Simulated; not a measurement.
# PtTeSe: zone-centre modes as displacements

A single layer of PtTeSe with a hexagonal cell, 2.7 Å from its lowest to its highest nuclei; a = 3.841 Å in the plane. The arrows show how the atoms move in one of the vibrations at the zone centre; half a period later all arrows turn round. Modes computed with PBEsol by linear response.

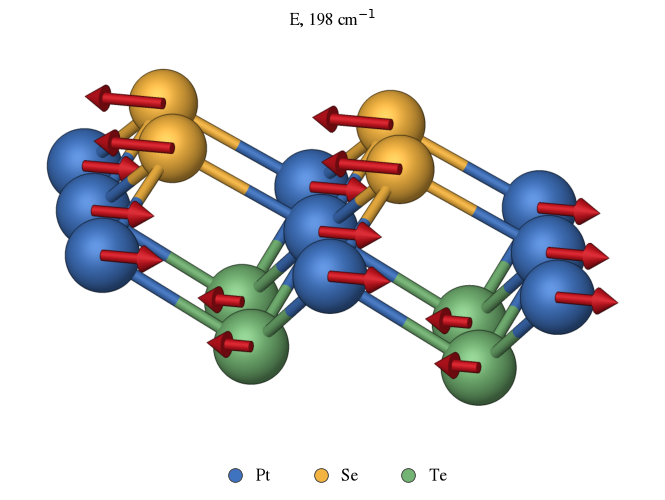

The E mode at 198 cm⁻¹ is twofold, so the motion can also point elsewhere; in it Pt has 49 % of the kinetic energy.

Run time: 81 s on 4 threads of Arm Neoverse V1, shared host (DFPT phonons, PBEsol, TePtSe, 3 atoms, k-mesh 9×9×1, cutoff 420 eV).
